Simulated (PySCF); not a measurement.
# NMR shielding calculation of AsH4 (charge +1)

AsH4, charge +1, SMILES [AsH4+], computed with GIAO PBE0/pcSseg-1 NMR shielding, non-relativistic, gas phase (PySCF 2.14.0).

The geometry comes from this level: PBE0-D3(BJ)/def2-SVP.

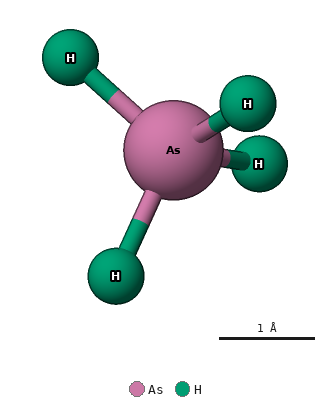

The structure (ball-and-stick view, seen at a tilt). Bond lengths as drawn: As–H 1.49 Å.

Input file:
```
{"job": {"kind": "nmr", "xc": "PBE0", "basis": "pcSseg-1", "pop": false}, "charge": 1, "multiplicity": 1}
As     0.021912    -0.030668     0.411255
H     -0.838321    -1.124095    -0.131007
H     -0.535269     1.291863    -0.001053
H      1.408092    -0.175191    -0.124633
H      0.053146    -0.115016     1.901728
```

The first line tells a small driver script what to run in PySCF; the rest is the geometry in Å.

Hardware: 1 CPU thread, shared host.

Launched with:
```bash
OMP_NUM_THREADS=1 python <driver script> task.json out
```

Output:
```
coarse grid: 17224 points
cycle   1  E = -2237.4094997920  dE = -6.242e-01  |g| = 7.619e-01  |ddm| = 1.901e+00
cycle   2  E = -2237.4136570798  dE = -4.157e-03  |g| = 6.461e-01  |ddm| = 6.779e-01
cycle   3  E = -2237.4428917663  dE = -2.923e-02  |g| = 6.981e-02  |ddm| = 3.838e-01
cycle   4  E = -2237.4432328153  dE = -3.410e-04  |g| = 1.720e-03  |ddm| = 2.942e-02
cycle   5  E = -2237.4432334466  dE = -6.313e-07  |g| = 7.268e-04  |ddm| = 3.100e-03
final grid: 34568 points
cycle   6  E = -2237.4432332988  dE = -3.878e-08  |g| = 8.802e-04  |ddm| = 1.697e-03
cycle   7  E = -2237.4432333004  dE = -1.511e-09  |g| = 1.040e-03  |ddm| = 1.386e-03
cycle   8  E = -2237.4432333939  dE = -9.356e-08  |g| = 4.713e-05  |ddm| = 5.960e-04
cycle   9  E = -2237.4432333946  dE = -6.371e-10  |g| = 2.067e-07  |ddm| = 6.640e-05
converged SCF energy = -2237.4432333946

GIAO shielding tensors (ppm)
atom      isotropic    diamagn.    paramagn.     s11        s22        s33       span
  0 As    1625.307    2877.706   -1252.399   1625.121   1625.317   1625.483      0.362
  1 H       24.986      25.805      -0.819     18.787     18.788     37.383     18.596
  2 H       24.987      25.815      -0.828     18.788     18.788     37.384     18.597
  3 H       24.986      25.792      -0.805     18.787     18.788     37.384     18.597
  4 H       24.986      25.291      -0.305     18.787     18.788     37.383     18.596
```

Results in brief:

```tsv
quantity	value
outcome	converged
total energy	−2237.443233 hartree
HOMO	−18.45 eV
LUMO	−5.85 eV
isotropic shielding, As	1625.3 ppm
isotropic shielding, H	25.0 ppm
wall time	1.1 s
peak memory	0.39 GiB
```

Notes:

Spin–orbit coupling is left out, which matters for the heavy atoms.

Hardware: one thread of Arm Neoverse V2. The machine was shared with other jobs.
